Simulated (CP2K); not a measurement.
# revPBE-D3(BJ)/TZV2P-MOLOPT-PBE-GTH (core potential) run of C4H8O (2-butanone)

Aim: the energy change on altering one bond length of C4H8O (2-butanone) at revPBE-D3(BJ)/TZV2P-MOLOPT-PBE-GTH (core potential), from 2 runs. 

The calculation is run with CP2K 2026.2.

### Step 1. Starting point

C4H8O: 13 atoms, total charge 0, spin state singlet. SMILES: `CCC(C)=O`. Geometry: relaxed at PBE0-D4/def2-TZVP. This is one conformer, not always the lowest.

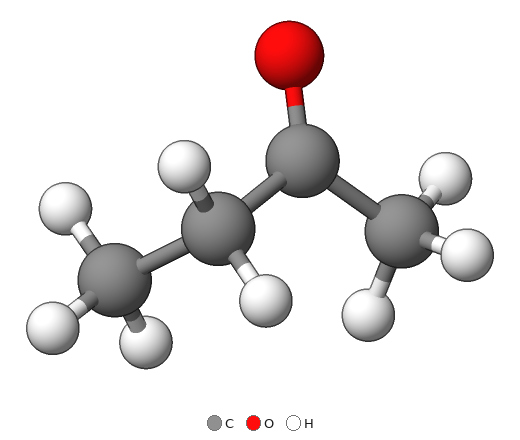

Viewed from a chosen angle; carbon grey, oxygen red, hydrogen white.

### Step 2. The energy at revPBE-D3(BJ)/TZV2P-MOLOPT-PBE-GTH (core potential)

calc.inp

```
&FORCE_EVAL
  METHOD QUICKSTEP
  &DFT
    BASIS_SET_FILE_NAME BASIS_MOLOPT_UZH
    POTENTIAL_FILE_NAME POTENTIAL_UZH
    &QS
      METHOD GPW
      EPS_DEFAULT 1.0E-10
    &END QS
    # plane-wave cutoff in Ry
    &MGRID
      CUTOFF 400
      REL_CUTOFF 50
      NGRIDS 4
    &END MGRID
    # no periodic images
    &POISSON
      PERIODIC NONE
      POISSON_SOLVER MULTIPOLE
    &END POISSON
    &SCF
      SCF_GUESS ATOMIC
      EPS_SCF 1.0E-06
      MAX_SCF 40
      &OT
        MINIMIZER CG
        PRECONDITIONER FULL_SINGLE_INVERSE
      &END OT
      &OUTER_SCF
        EPS_SCF 1.0E-06
        MAX_SCF 10
      &END OUTER_SCF
    &END SCF
    &XC
      &XC_FUNCTIONAL
        &PBE
          PARAMETRIZATION REVPBE
        &END PBE
      &END XC_FUNCTIONAL
      &VDW_POTENTIAL
        POTENTIAL_TYPE PAIR_POTENTIAL
        &PAIR_POTENTIAL
          TYPE DFTD3(BJ)
          PARAMETER_FILE_NAME dftd3.dat
          REFERENCE_FUNCTIONAL revPBE
          R_CUTOFF 15
        &END PAIR_POTENTIAL
      &END VDW_POTENTIAL
    &END XC
    # extra output
    &PRINT
      &MOMENTS
        PERIODIC F
        REFERENCE COM
        MAX_MOMENT 1
      &END MOMENTS
      &MO_CUBES
        NLUMO 3
        NHOMO -1
        WRITE_CUBE F
      &END MO_CUBES
      &HIRSHFELD OFF
      &END HIRSHFELD
    &END PRINT
  &END DFT
  # structure
  &SUBSYS
    # vacuum box
    &CELL
      ABC 10.6 11.3 9.9
      PERIODIC NONE
    &END CELL
    &COORD
      C      4.160850     6.996550     4.528700
      C      5.410450     6.734550     5.366900
      C      6.224050     5.614150     4.760100
      C      5.887350     4.215650     5.203400
      O      7.085350     5.835050     3.944900
      H      3.576650     7.814250     4.954500
      H      4.435250     7.269450     3.508000
      H      3.514650     6.116450     4.482000
      H      5.124750     6.480350     6.392000
      H      6.037750     7.627550     5.390100
      H      4.806650     4.051550     5.197600
      H      6.221250     4.080750     6.237200
      H      6.383950     3.485750     4.566900
    &END COORD
    &KIND C
      BASIS_SET TZV2P-MOLOPT-PBE-GTH-q4
      POTENTIAL GTH-PBE-q4
    &END KIND
    &KIND O
      BASIS_SET TZV2P-MOLOPT-PBE-GTH-q6
      POTENTIAL GTH-PBE-q6
    &END KIND
    &KIND H
      BASIS_SET TZV2P-MOLOPT-PBE-GTH-q1
      POTENTIAL GTH-PBE-q1
    &END KIND
  &END SUBSYS
&END FORCE_EVAL

&GLOBAL
  PROJECT calc
  RUN_TYPE ENERGY
  PRINT_LEVEL MEDIUM
&END GLOBAL
```

Command:

```
$ OMP_NUM_THREADS=1 cp2k.psmp -i calc.inp > calc.out 2>&1
```

The program printed:

```text
CP2K| version string:                                       CP2K version 2026.2
[...]
 GLOBAL| Method name                                                        CP2K
[...]
 GLOBAL| Run type                                                         ENERGY
[...]
 DFT| Spin restricted Kohn-Sham (RKS) calculation                            RKS
 DFT| Multiplicity                                                             1
[...]
 DFT| Charge                                                                   0
[...]
 FUNCTIONAL| PBE:
[...]
 QS| Method:                                                                 GPW
[...]
 QS| Density cutoff [a.u.]:                                                200.0
[...]
 QS| Relative density cutoff [a.u.]:                                        25.0
[...]
                             - Atoms:                                         13
[...]
                             - Spherical basis functions:                    257
[...]
 Number of electrons:                                                         30
[...]
     1 OT CG       0.80E-01    1.4     0.11122503       -39.0969309676 -3.91E+01
[...]
     3 OT CG       0.11E+00    1.5     0.00000069       -43.6313195831 -5.38E-10
  *** SCF run converged in     3 steps ***
[...]
  Overlap energy of the core charge distribution:               0.00000296946557
  Self energy of the core charge distribution:               -106.11895920690753
  Core Hamiltonian energy:                                     32.75549883849812
  Hartree energy:                                              43.22112737089155
  Exchange-correlation energy:                                -13.46544660176608
  Dispersion energy:                                           -0.02354295328655
  Total energy:                                               -43.63131958310491
[...]
                     Mulliken Population Analysis
 #  Atom  Element  Kind  Atomic population                           Net charge
       1     C        1          3.844507                              0.155493
       2     C        1          3.695324                              0.304676
       3     C        1          3.263012                              0.736988
       4     C        1          3.930494                              0.069506
       5     O        2          6.693422                             -0.693422
       6     H        3          1.054711                             -0.054711
       7     H        3          1.058126                             -0.058126
       8     H        3          1.089154                             -0.089154
       9     H        3          1.132415                             -0.132415
      10     H        3          1.101757                             -0.101757
      11     H        3          1.070268                             -0.070268
      12     H        3          1.040351                             -0.040351
[...]
  Dipole moment [Debye]
    X= -0.2193685E+01 Y= -0.4026077E+00 Z=  0.1877470E+01  Total=      2.9153453
[...]
 HOMO - LUMO gap [eV] :    4.040767
 ENERGY| Total FORCE_EVAL ( QS ) energy [hartree]            -43.631319583104911
[...]
```

It took 1.7 min on 1 thread of Arm Neoverse V1, shared host; peak memory 0.87 GiB.

### Step 3. The distorted shape

molecule.inp

```
&global
  project molecule
  run_type ENERGY
  print_level MEDIUM
&end global

&force_eval
  method QS
  &dft
    basis_set_file_name BASIS_MOLOPT_UZH
    potential_file_name POTENTIAL_UZH
    &qs
      method GPW
      eps_default 1.0E-10
    &end qs
    &mgrid
      cutoff 400
      rel_cutoff 50
      ngrids 4
    &end mgrid
    &poisson
      periodic NONE
      poisson_solver MULTIPOLE
    &end poisson
    &scf
      scf_guess ATOMIC
      eps_scf 1.0E-06
      max_scf 40
      &ot
        minimizer CG
        preconditioner FULL_SINGLE_INVERSE
      &end ot
      &outer_scf
        eps_scf 1.0E-06
        max_scf 10
      &end outer_scf
    &end scf
    &xc
      &xc_functional
        &pbe
          parametrization REVPBE
        &end pbe
      &end xc_functional
      &vdw_potential
        potential_type PAIR_POTENTIAL
        &pair_potential
          type DFTD3(BJ)
          parameter_file_name dftd3.dat
          reference_functional revPBE
          r_cutoff 15
        &end pair_potential
      &end vdw_potential
    &end xc
    &print
      &moments
        periodic F
        reference COM
        max_moment 1
      &end moments
      &mo_cubes
        nlumo 5
        nhomo -1
        write_cube F
      &end mo_cubes
      &hirshfeld OFF
      &end hirshfeld
    &end print
  &end dft
  &subsys
    &cell
      abc 10.9 11.4 10.1
      periodic NONE
    &end cell
    &coord
      UNIT bohr
      C     -2.8732549     2.2812698    -1.3028660
      C      0.1965315     1.6376367     0.7562684
      C      1.7340127    -0.4796125    -0.3904174
      C      1.0977419    -3.1223945     0.4472982
      O      3.3616338    -0.0621720    -1.9309222
      H     -3.9772329     3.8264989    -0.4982206
      H     -2.3547140     2.7969761    -3.2317095
      H     -4.0943959     0.6181219    -1.3911162
      H     -0.3433632     1.1572683     2.6934266
      H      1.3819567     3.3251621     0.8001100
      H     -0.9444851    -3.4324985     0.4363378
      H      1.7287215    -3.3773185     2.4008970
      H      2.0361799    -4.5017056    -0.7555125
    &end coord
    &topology
      &center_coordinates
      &end center_coordinates
    &end topology
    &kind C
      basis_set TZV2P-MOLOPT-PBE-GTH-q4
      potential GTH-PBE-q4
    &end kind
    &kind O
      basis_set TZV2P-MOLOPT-PBE-GTH-q6
      potential GTH-PBE-q6
    &end kind
    &kind H
      basis_set TZV2P-MOLOPT-PBE-GTH-q1
      potential GTH-PBE-q1
    &end kind
  &end subsys
&end force_eval
```

Command:

```
$ OMP_NUM_THREADS=1 cp2k.psmp -i molecule.inp > molecule.out 2>&1
```

The program printed, cut to the lines that bear on the results:

```text
CP2K| version string:                                       CP2K version 2026.2
[...]
 GLOBAL| Method name                                                        CP2K
[...]
 GLOBAL| Run type                                                         ENERGY
[...]
 DFT| Spin restricted Kohn-Sham (RKS) calculation                            RKS
 DFT| Multiplicity                                                             1
[...]
 DFT| Charge                                                                   0
[...]
 FUNCTIONAL| PBE:
[...]
 QS| Method:                                                                 GPW
[...]
 QS| Density cutoff [a.u.]:                                                200.0
[...]
 QS| Relative density cutoff [a.u.]:                                        25.0
[...]
                             - Atoms:                                         13
[...]
                             - Spherical basis functions:                    257
[...]
 Number of electrons:                                                         30
[...]
     1 OT CG       0.80E-01    1.8     0.12028412       -38.9938062366 -3.90E+01
[...]
     4 OT CG       0.96E-01    1.9     0.00000079       -43.5851036835 -5.00E-10
  *** SCF run converged in     4 steps ***
[...]
  Overlap energy of the core charge distribution:               0.00000296027424
  Self energy of the core charge distribution:               -106.11895920690753
  Core Hamiltonian energy:                                     32.39009033590688
  Hartree energy:                                              43.50588803805065
  Exchange-correlation energy:                                -13.33976638513121
  Dispersion energy:                                           -0.02235942565388
  Total energy:                                               -43.58510368346083
[...]
                     Mulliken Population Analysis
 #  Atom  Element  Kind  Atomic population                           Net charge
       1     C        1          3.957897                              0.042103
       2     C        1          3.867610                              0.132390
       3     C        1          3.284816                              0.715184
[...]
  Dipole moment [Debye]
    X= -0.2384295E+01 Y= -0.3519200E+00 Z=  0.1736894E+01  Total=      2.9707765
[...]
 HOMO - LUMO gap [eV] :    3.584772
 ENERGY| Total FORCE_EVAL ( QS ) energy [hartree]            -43.585103683460829
[...]
```

Wall time 2.2 min (1 thread of Arm Neoverse V1, shared host); peak memory 0.99 GiB.

### Step 4. What came out

At revPBE-D3(BJ)/TZV2P-MOLOPT-PBE-GTH (core potential):

| quantity | value |
| --- | --- |
| first shape: total energy | -43.63132 Eh |
| first shape: dipole moment | 2.92 D |
| first shape: HOMO energy | -5.42 eV |
| first shape: LUMO energy | -1.38 eV |
| first shape: HOMO–LUMO gap | 4.04 eV |
| first shape: dispersion energy | -61.81 kJ/mol |
| distorted shape: total energy | -43.58510 Eh |
| distorted shape: dipole moment | 2.97 D |
| distorted shape: HOMO energy | -5.43 eV |
| distorted shape: LUMO energy | -1.85 eV |
| distorted shape: HOMO–LUMO gap | 3.58 eV |
| distorted shape: dispersion energy | -58.70 kJ/mol |
| energy change with the C1–C2 bond stretched from 1.527 to 1.985 Å | 1.258 eV |

In words: With the C1–C2 bond stretched from 1.527 to 1.985 Å the energy rises by 1.26 eV (121 kJ/mol). The first shape isn't relaxed at this level, so the change isn't measured from a minimum.
